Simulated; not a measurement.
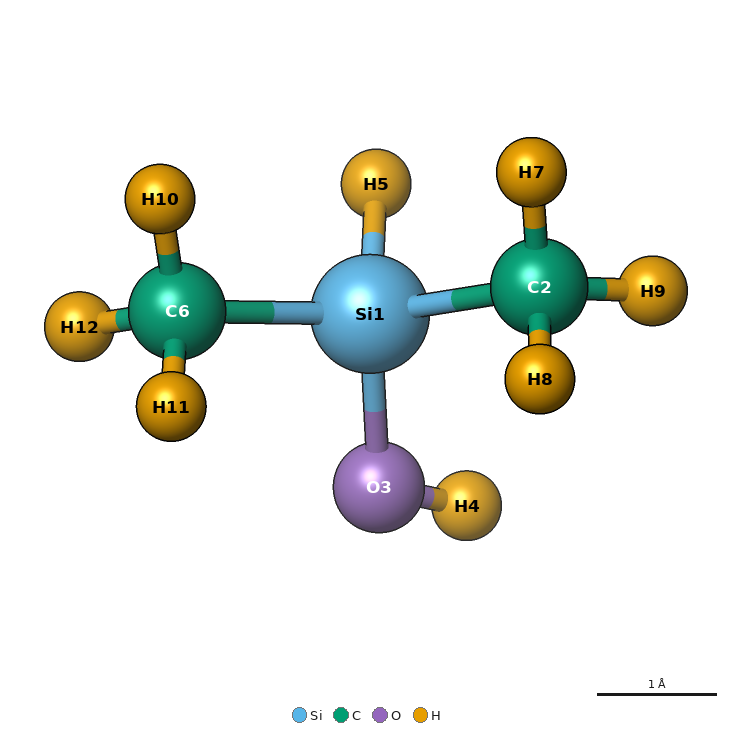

The geometry was computed by an optimisation with PBE0-D4/def2-TZVP.

Give these bond angles: C2–Si1–O3, C2–Si1–H5, C2–Si1–C6, O3–Si1–H5, O3–Si1–C6, H5–Si1–C6, Si1–C2–H7, Si1–C2–H8, Si1–C2–H9, Si1–O3–H4, Si1–C6–H10, Si1–C6–H11, Si1–C6–H12.

| angle | degrees |
| --- | --- |
| C2–Si1–O3 | 111.4 |
| C2–Si1–H5 | 108.1 |
| C2–Si1–C6 | 111.7 |
| O3–Si1–H5 | 109.6 |
| O3–Si1–C6 | 105.8 |
| H5–Si1–C6 | 110.2 |
| Si1–C2–H7 | 110.6 |
| Si1–C2–H8 | 111.0 |
| Si1–C2–H9 | 111.5 |
| Si1–O3–H4 | 117.6 |
| Si1–C6–H10 | 110.8 |
| Si1–C6–H11 | 110.7 |
| Si1–C6–H12 | 110.8 |

A run of the PBE0-D4/def2-TZVP calculation behind this (12 atoms in its input) needed 48 s of wall time on 4 threads of Arm Neoverse V1. The host was shared with other jobs. The program was a development build.
